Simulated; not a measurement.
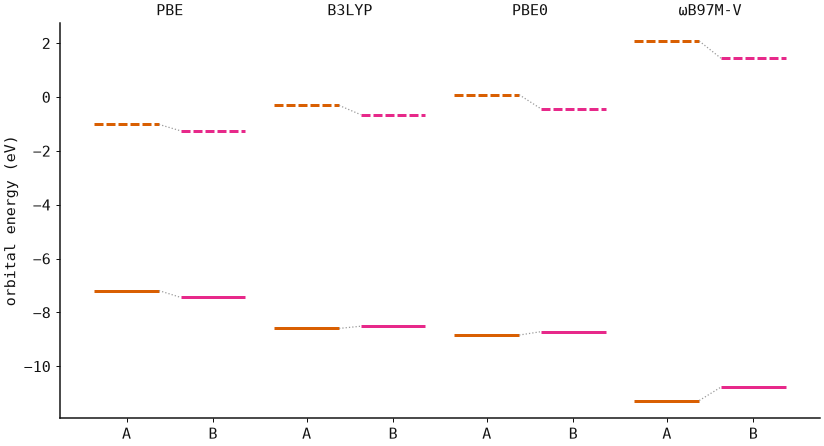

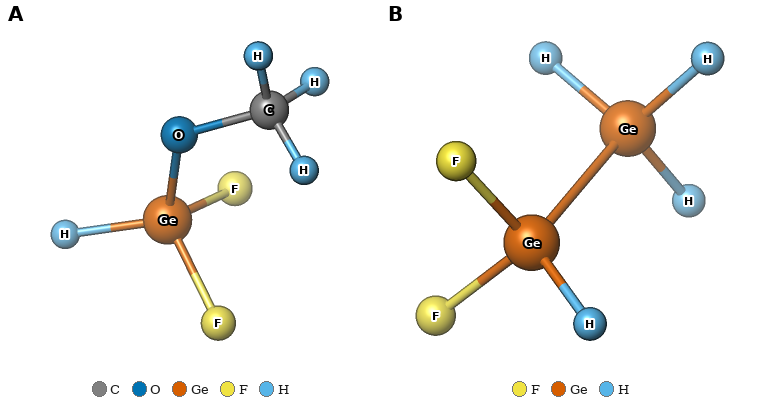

One change: A, CH₄F₂GeO (SMILES C[O][GeH]([F])[F]), becomes B, Ge₂H₄F₂ (SMILES [F][GeH]([F])[GeH3]). CH₃O (bound through O) on Ge is replaced by GeH₃. HOMO (solid) and LUMO (dashed) computed in def2-TZVPP at PBE0-D4/def2-TZVP geometries, both minima by their frequencies, gas phase. Empty levels above zero depend strongly on the basis.

**What does the change do to HOMO and LUMO?**

PBE: the HOMO falls by 0.25 eV, the LUMO falls by 0.24 eV, and the separation goes from 6.17 to 6.18 eV. B3LYP: the HOMO rises by 0.08 eV, the LUMO falls by 0.35 eV, and the separation goes from 8.28 to 7.86 eV. PBE0: the HOMO rises by 0.12 eV, the LUMO falls by 0.52 eV, and the separation goes from 8.93 to 8.28 eV. ωB97M-V: the HOMO rises by 0.50 eV, the LUMO falls by 0.64 eV, and the separation goes from 13.35 to 12.22 eV.

**Do the functionals agree on the effect?**

Not on every direction; the HOMO shift lies between −0.25 and 0.50 eV and the LUMO shift between −0.64 and −0.24 eV, while the separations themselves differ by up to 7.2 eV between functionals.

Note: one conformer of each flexible molecule.
